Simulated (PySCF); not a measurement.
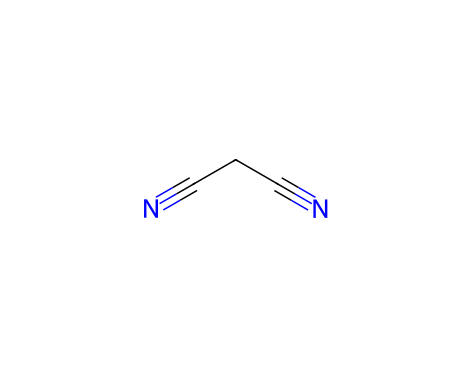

A structural formula.

Transcribe the drawing into SMILES.

Answer. N#CCC#N

What is the molecular formula?

Answer. C3H2N2.

An optimisation with GFN2-xTB gave a structure of which point group?

Answer. C2v.

The parts below concern this one geometry. Atoms keep their numbers from picture to picture. Computed geometry: GFN2-xTB optimisation. No frequency run is at hand to confirm it as a minimum.

Geometry

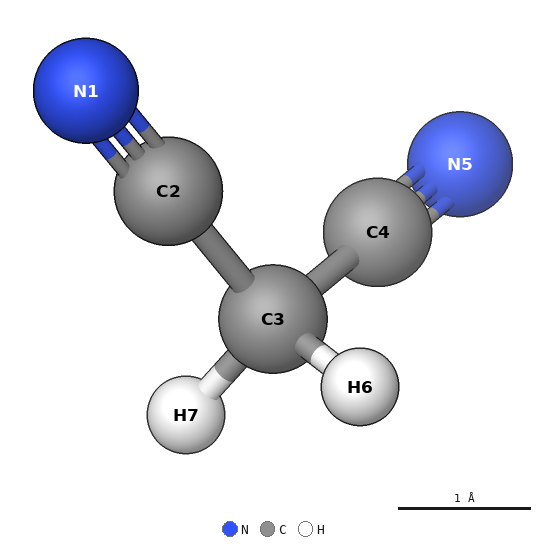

Numbered structure. No frequency run is at hand to confirm it as a minimum.

Give the bond lengths.

| bond | length (Å) | order |
| --- | --- | --- |
| N1–C2 | 1.141 | triple |
| C2–C3 | 1.447 | single |
| C3–C4 | 1.447 | single |
| C3–H6 | 1.096 | single |
| C3–H7 | 1.096 | single |
| C4–N5 | 1.141 | triple |

Electronic properties

No frequency run is at hand to confirm it as a minimum. Level of theory: PBE0/pcSseg-1, gas phase (PySCF 2.14.0).

Predict the main results.

- dipole moment: 4.00 D
- HOMO energy (Kohn–Sham orbital): −10.17 eV
- LUMO energy (Kohn–Sham orbital): −0.39 eV
- HOMO–LUMO gap: 9.78 eV

Charges

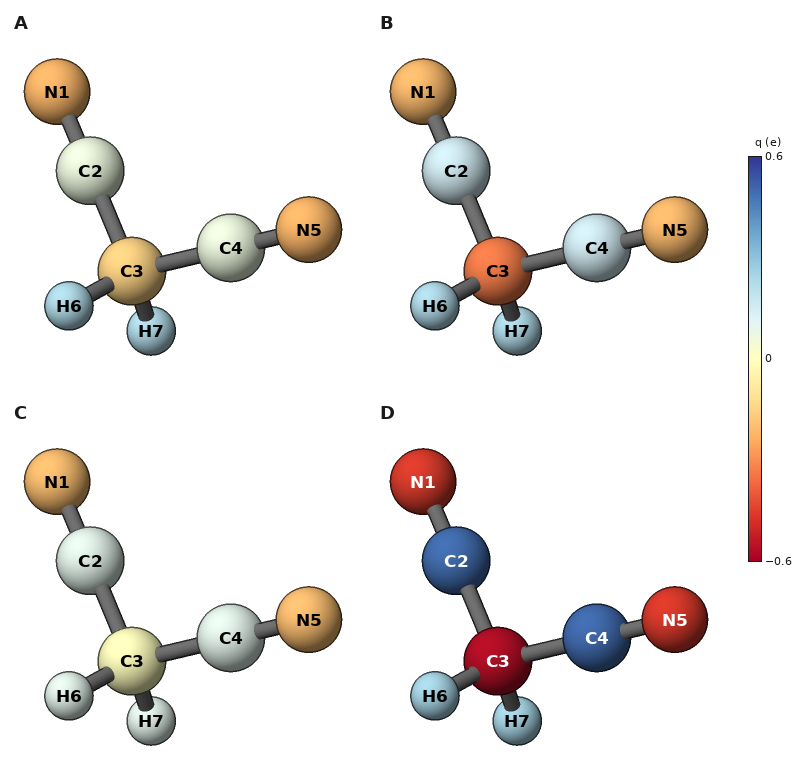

Atomic charges of one calculation by 4 schemes, on one colour scale. No frequency run is at hand to confirm it as a minimum. Method: PBE0/pcSseg-1 (PySCF 2.14.0).

The schemes are ESP-fitted, Hirshfeld, IAO, Mulliken. Which panel shows which?

Answer. A Mulliken, B IAO, C Hirshfeld, D ESP-fitted.

List the charges (e), one line for each set of equivalent atoms.

| atom | Mulliken | IAO | Hirshfeld | ESP-fitted |
| --- | --- | --- | --- | --- |
| N1, N5 | −0.21 | −0.20 | −0.19 | −0.45 |
| C2, C4 | 0.07 | 0.15 | 0.10 | 0.49 |
| C3 | −0.15 | −0.33 | 0.00 | −0.56 |
| H6, H7 | 0.22 | 0.22 | 0.10 | 0.24 |

Quadrupole coupling

No frequency run is at hand to confirm it as a minimum. Electric field gradients from the ground-state density, PBE0/pcSseg-1 (PySCF 2.14.0), non-relativistic apart from any core potentials.

Give the largest field-gradient component, the quadrupole coupling constant and the asymmetry for 14N at N1 (Q = 20.44 mb).

| atom | V_zz (a.u.) | e²qQ/h (MHz) | η |
| --- | --- | --- | --- |
| N1 | −1.003 | −4.82 | 0.04 |

Mulliken values depend strongly on the basis set and can even reverse the polarity of a bond.

Time and hardware: the PBE0/pcSseg-1 NMR shielding run behind this (7 atoms in its input) took 8 s of wall time on one thread of Intel Xeon at 2.3 GHz, with a peak memory of 0.44 GiB. The host was shared with other jobs.
